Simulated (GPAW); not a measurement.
# Ballistic transport through a C chain with one Pt atom in line, cheap and dear, part 2 of 2

Aim: T(E), conductance and thermopower of a C chain with one Pt atom in line, and what cheaper settings cost in accuracy.

GPAW 26.7.0; GPAW LCAO, PAW setups; Landauer transmission from Green's functions with principal layers (ASE), zero bias.

So far, transmission at the Fermi level (one spin): step 2 (GPAW, dzp, PBE, GPAW) 1.56; step 3 (basis szp(dzp), PBE, GPAW) 1.41; step 4 (basis sz(dzp), PBE, GPAW) 1.39; step 5 (LDA) 1.56.

## (8) Grid spacing 0.14, temperature 150: h = 0.14 and temperature = 150

The real-space grid carries density and potential; a coarse one breaks translation symmetry along the lead and scatters electrons that should pass. Temperature enters only through the Fermi window.

This step: GPAW LCAO, PAW setups; Landauer transmission from Green's functions with principal layers (ASE), zero bias (GPAW 26.7.0).

Contents of run.py:

```python
import json
import numpy as np
from ase import Atoms
from ase.transport.calculators import TransportCalculator
from gpaw import GPAW, FermiDirac
from gpaw.lcao.tools import get_lcao_hamiltonian
from scipy.linalg import eigh

# The junction with lead layers at both ends, along the third cell vector
device = Atoms(
    ['C', 'C', 'C', 'C', 'C', 'C', 'Pt', 'C', 'C', 'C', 'C', 'C', 'C'],
    positions=[
        [4.50000, 4.50000, 0.64000],
        [4.50000, 4.50000, 1.92000],
        [4.50000, 4.50000, 3.20000],
        [4.50000, 4.50000, 4.48000],
        [4.50000, 4.50000, 5.76000],
        [4.50000, 4.50000, 7.04000],
        [4.50000, 4.50000, 8.85570],
        [4.50000, 4.50000, 10.67140],
        [4.50000, 4.50000, 11.95140],
        [4.50000, 4.50000, 13.23140],
        [4.50000, 4.50000, 14.51140],
        [4.50000, 4.50000, 15.79140],
        [4.50000, 4.50000, 17.07140]],
    cell=[[9.0, 0.0, 0.0], [0.0, 9.0, 0.0], [0.0, 0.0, 17.7114]],
    pbc=True)

# One principal layer of the lead: the first 4 atoms of the device
lead = Atoms(
    ['C', 'C', 'C', 'C'],
    positions=[
        [4.50000, 4.50000, 0.64000],
        [4.50000, 4.50000, 1.92000],
        [4.50000, 4.50000, 3.20000],
        [4.50000, 4.50000, 4.48000]],
    cell=[[9.0, 0.0, 0.0], [0.0, 9.0, 0.0], [0.0, 0.0, 5.12]],
    pbc=True)

settings = dict(mode='lcao', basis='dzp', xc='PBE', h=0.14,
                occupations=FermiDirac(0.1), maxiter=250,
                mixer=dict(beta=0.1, nmaxold=8, weight=100.0),
                convergence=dict(density=0.0001))
energies = np.arange(-2, 2 + 1e-9, 0.05)
eta = 0.0001
n1, n2 = 1, 1
# k and -k transmit alike, so half of the mesh across the current serves
mesh = [(i, j) for i in range(n1) for j in range(n2) if (i, j) <= (-i % n1, -j % n2)]
weights = np.array([1 if (i, j) == (-i % n1, -j % n2) else 2 for i, j in mesh]) / (n1 * n2)

# [... helper functions left out ...]
fermi_lead = ground_state(lead, (1, 1, 22), 'lead.txt')
fermi_device = ground_state(device, (1, 1, 4), 'device.txt')
# [... loop over the mesh left out, but for ...]
        # Shift the lead onto the potential of the device's first layer
        shift = ((H[:, 0, 0] - H0[:, 0, 0]) / S0[0, 0]).real.mean()
# [...]
kT = 8.617333e-5 * 150
bias = [0.1, 0.2, 0.5, 1.0, 1.5, 2.0]
# [... integrals and printing left out ...]
```

Command:

```sh
OMP_NUM_THREADS=1 OPENBLAS_NUM_THREADS=1 python run.py
```

Log:

```text
basis functions: device 183, principal layer 52
Fermi level: lead -4.2236 eV, device -4.6771 eV; lead shifted by 0.0840 eV
largest coupling past the next layer 9.95e-05 eV, largest misfit of the first layer 0.121 eV
  E-E_F (eV)   T (one spin)  [channel counts left out]
    -2.000    1.7498e+00
    -1.950    1.7405e+00
    -1.900    1.7318e+00
    -1.850    1.7236e+00
    -1.800    1.7159e+00
    -1.750    1.7086e+00
    -1.700    1.7019e+00
    -1.650    1.6955e+00
    -1.600    1.6896e+00
    -1.550    1.6840e+00
    -1.500    1.6788e+00
    -1.450    1.6739e+00
    -1.400    1.6693e+00
    -1.350    1.6649e+00
    -1.300    1.6608e+00
    -1.250    1.6569e+00
[...]
1.650    1.3273e+00
     1.700    1.3217e+00
     1.750    1.3163e+00
     1.800    1.3111e+00
     1.850    1.3063e+00
     1.900    1.3016e+00
     1.950    1.2972e+00
     2.000    1.2931e+00
conductance at 150 K: 1.5581 G0 a cell; thermopower 0.2657 uV/K
current from the zero-bias T(E) at 0.1 V: 12.072 uA
current from the zero-bias T(E) at 0.2 V: 24.141 uA
current from the zero-bias T(E) at 0.5 V: 60.327 uA
current from the zero-bias T(E) at 1.0 V: 120.48 uA
current from the zero-bias T(E) at 1.5 V: 180.3 uA
current from the zero-bias T(E) at 2.0 V: 239.71 uA
```

It took 59 s on 1 thread of Arm Neoverse V2, shared host; peak memory 1.5 GiB.

This step gave:

```
conductance                                    : 1.558 G₀
largest coupling past the next principal layer : 9.95e-5 eV
largest misfit of the first principal layer    : 0.1207 eV
shift that aligns the lead                     : 0.08398 eV
transmission at the Fermi level (one spin)     : 1.558
```

One spin. Table of transmission, zone mean by energy, zero at the Fermi level:

| energy (eV) | transmission, zone mean |
| --- | --- |
| -2.000 | 1.75 |
| -1.800 | 1.72 |
| -1.600 | 1.69 |
| -1.400 | 1.67 |
| -1.200 | 1.65 |
| -1.000 | 1.64 |
| -0.800 | 1.63 |
| -0.600 | 1.61 |
| -0.400 | 1.60 |
| -0.200 | 1.58 |
| 0.000 | 1.56 |
| 0.200 | 1.53 |
| 0.400 | 1.51 |
| 0.600 | 1.48 |
| 0.800 | 1.45 |
| 1.000 | 1.42 |
| 1.200 | 1.39 |
| 1.400 | 1.36 |
| 1.600 | 1.33 |
| 1.800 | 1.31 |
| 2.000 | 1.29 |

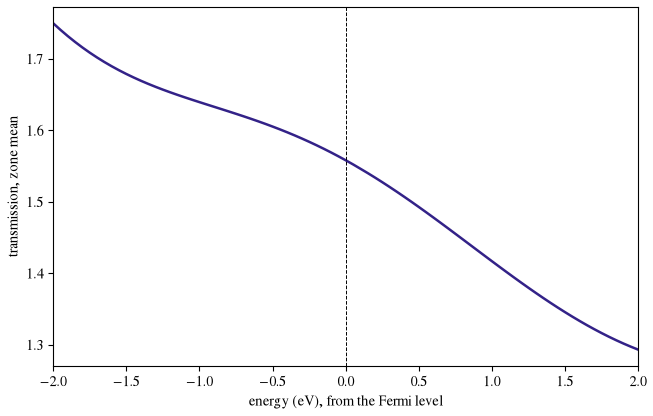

Transmission, zone mean, plotted against energy.

Not self-consistent under bias; the bias window is split evenly. Table of current through one cell, from the zero-bias transmission by bias:

| bias (V) | current through one cell, from the zero-bias transmission (μA) |
| --- | --- |
| 0.100 | 12.1 |
| 0.200 | 24.1 |
| 0.500 | 60.3 |
| 1.000 | 120 |
| 1.500 | 180 |
| 2.000 | 240 |

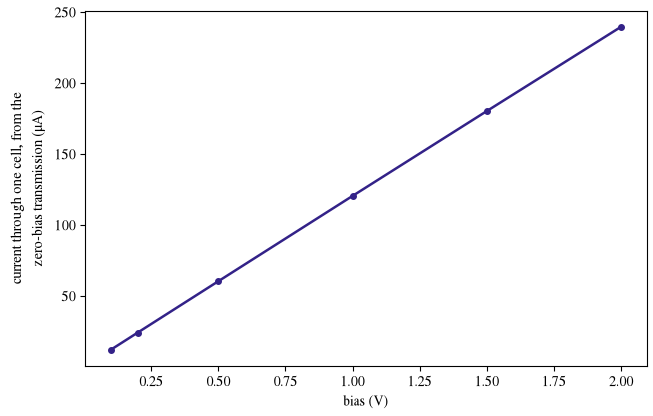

Current through one cell, from the zero-bias transmission against bias.

Table of transmission of the three most open eigenchannels by energy, zero at the Fermi level:

| energy (eV) | channel 1 = channel 2 | channel 3 |
| --- | --- | --- |
| -2.000 | 0.875 | 0 |
| -1.800 | 0.858 | 0 |
| -1.600 | 0.845 | 0 |
| -1.400 | 0.835 | 0 |
| -1.200 | 0.827 | 0 |
| -1.000 | 0.820 | 0 |
| -0.800 | 0.813 | 0 |
| -0.600 | 0.806 | 0 |
| -0.400 | 0.799 | 0 |
| -0.200 | 0.790 | 0 |
| 0.000 | 0.779 | 0 |
| 0.200 | 0.767 | 0 |
| 0.400 | 0.754 | 0 |
| 0.600 | 0.739 | 0 |
| 0.800 | 0.724 | 0 |
| 1.000 | 0.708 | 0 |
| 1.200 | 0.693 | 0 |
| 1.400 | 0.679 | 0 |
| 1.600 | 0.667 | 0 |
| 1.800 | 0.656 | 0 |
| 2.000 | 0.647 | 0 |

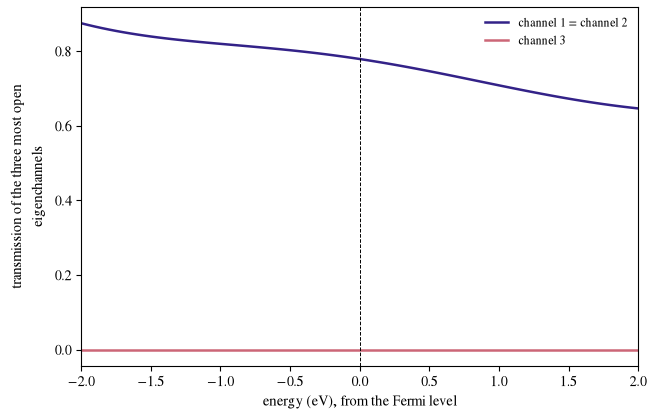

Transmission of the three most open eigenchannels against energy.

With these changes, and at 150 K in place of 77 K, the conductance is 1.56 G₀ against 1.56 in the dzp run; T at the Fermi level, which temperature doesn't enter, is 1.56 against 1.56.

## (9) A second varied run

A last run, with other settings again.

Edit run.py of step 8 so:

```diff
@@ -28,15 +28,12 @@
 
-# One principal layer of the lead: the first 4 atoms of the device
+# One principal layer of the lead: the first 1 atoms of the device
 lead = Atoms(
-    ['C', 'C', 'C', 'C'],
+    ['C'],
     positions=[
-        [4.50000, 4.50000, 0.64000],
-        [4.50000, 4.50000, 1.92000],
-        [4.50000, 4.50000, 3.20000],
-        [4.50000, 4.50000, 4.48000]],
-    cell=[[9.0, 0.0, 0.0], [0.0, 9.0, 0.0], [0.0, 0.0, 5.12]],
+        [4.50000, 4.50000, 0.64000]],
+    cell=[[9.0, 0.0, 0.0], [0.0, 9.0, 0.0], [0.0, 0.0, 1.28]],
     pbc=True)
 
-settings = dict(mode='lcao', basis='dzp', xc='PBE', h=0.14,
-                occupations=FermiDirac(0.1), maxiter=250,
+settings = dict(mode='lcao', basis='dzp', xc='PBE', h=0.2,
+                occupations=FermiDirac(0.1), maxiter=60,
                 mixer=dict(beta=0.1, nmaxold=8, weight=100.0),
@@ -57,3 +54,3 @@
 # [...]
-kT = 8.617333e-5 * 150
+kT = 8.617333e-5 * 77
 bias = [0.1, 0.2, 0.5, 1.0, 1.5, 2.0]
```

Log:

```text
LinAlgError: The leading minor of order 11 of B is not positive definite. The factorization of B could not be completed and no eigenvalues or eigenvectors were computed.
```

Wall time 20 s (1 thread); peak memory 0.58 GiB.

The run ended with an error.

The program's message: “LinAlgError: The leading minor of order 11 of B is not positive definite. The factorization of B could not be completed and no eigenvalues or eigenvectors were computed.”

The change that led to it: n_lead = 1 and period = 1.28.

## (10) Outcome

```json
{
 "conductance": "1.56 G₀",
 "transmission at the Fermi level, mean of the spins": "1.56",
 "thermopower": "about 0 (under 1.5 μV/K)"
}
```

In the dzp basis the junction conducts 1.56 G₀ at 77 K, with T = 1.56 a spin at the Fermi level; the szp basis reaches that conductance within 10 %. At the Fermi level two eigenchannels carry the current (0.78 and 0.78). Measured against the first run (dzp), the nearest curve is that of dzp-LDA (r.m.s. 0.0089) and the farthest that of sz (0.18). Over the compared runs wall time goes from 13 s (sz) to 24 s (dzp), on a shared host. The geometry was built from estimated bond lengths and not relaxed, so the numbers describe this model structure. The run had no spin polarisation, so a magnetic state, which chains and small molecules with open shells often have, wasn't tested. Spin-orbit coupling is left out, which matters for the heavy atoms here. An evenly spaced straight chain is an idealisation: free chains tend to dimerise, zigzag or, where a band edge lies near the Fermi level, turn magnetic. The currents use the zero-bias T(E) throughout, which holds only while the bias is small against the distance to the nearest feature. The energy step is wider than the thermal energy, so the conductance and thermopower rest on interpolation of T(E).

[Logs are printed without paths, hosts, clocks, repeated set-up lines and the standing remarks that a program may print on its own settings, such as how far it seeks lower states.]

[Hosts, paths, dates, database ids (printed as entryN), source tags and the programs' standing remarks are cut or masked in the printed files.]
